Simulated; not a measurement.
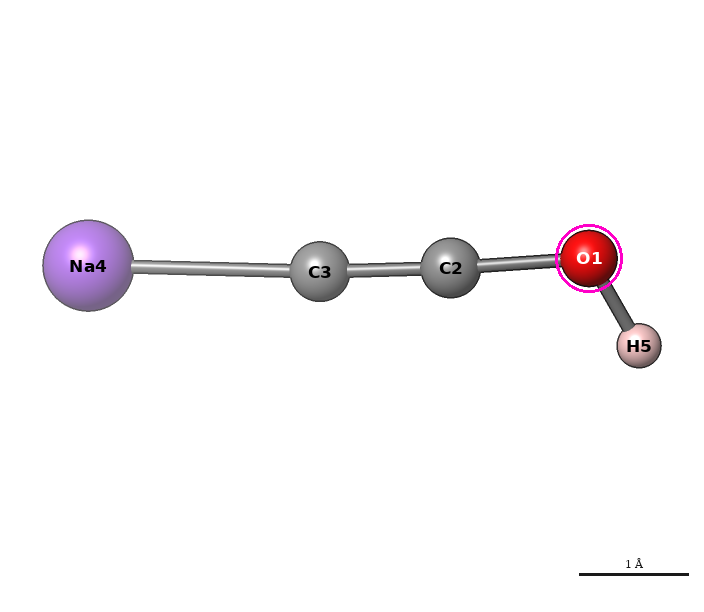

Orthographic view. Depth is shown by fading: the farther an atom, the more it takes the colour of the background. The geometry was computed by an optimisation with PBE-D4/def2-SVP. No frequency run is at hand to confirm it as a minimum.

### Name the neighbours of the circled atom.

The circled atom is O1; it is bonded to C2, H5.

### Which two atoms are farthest apart in space?

Na4 and H5, 5.21 Å.

### What is the shortest path along bonds from the circled atom to Na4?

O1–C2–C3–Na4, 3 bonds; through space the two are 4.77 Å apart.

### Which atom is farthest from the viewer?

Na4, 0.7 Å behind the mean position.

The calculation behind this (5 atoms in its input) needed 6 s on 2 threads of AMD EPYC 9R45. The host was shared with other jobs. The program was a development build.
